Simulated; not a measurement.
# Band gap in an electric field: 1T-ZnBr₂ three layers, AA

Runs of 1T-ZnBr₂ three layers, AA, by PBE; each point is a run of its own.

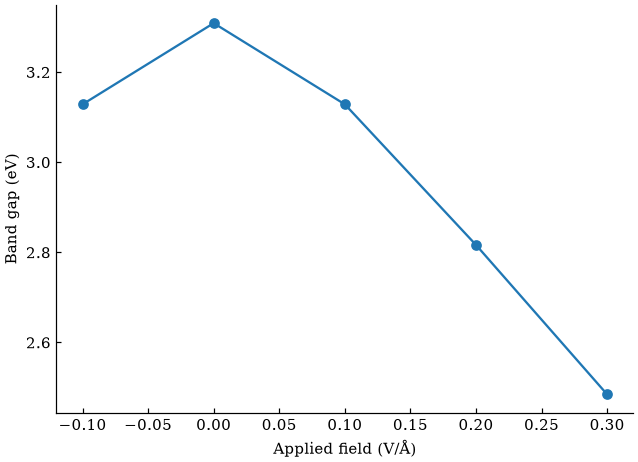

Without a field the gap is 3.31 eV; at 0.3 V/Å it is 2.48 eV.

| Applied field (V/Å) | Band gap (eV) |
| --- | --- |
| −0.1 | 3.13 |
| 0 | 3.31 |
| 0.1 | 3.13 |
| 0.2 | 2.82 |
| 0.3 | 2.48 |

Values given without a source come from calculations.

Wall times in the study that this comes from, which may hold more runs than are used here (PBE-D3(BJ), ZnBr2, 9 atoms, k-mesh 18×18×1, cutoff 420 eV), all on 4 threads of Intel Xeon Platinum 8488C (Sapphire Rapids), shared host:

| run | runs | wall time |
| --- | --- | --- |
| SCF, bands and DOS | 1 | 25 s |
| SCF and bands | 4 | 25 s each |
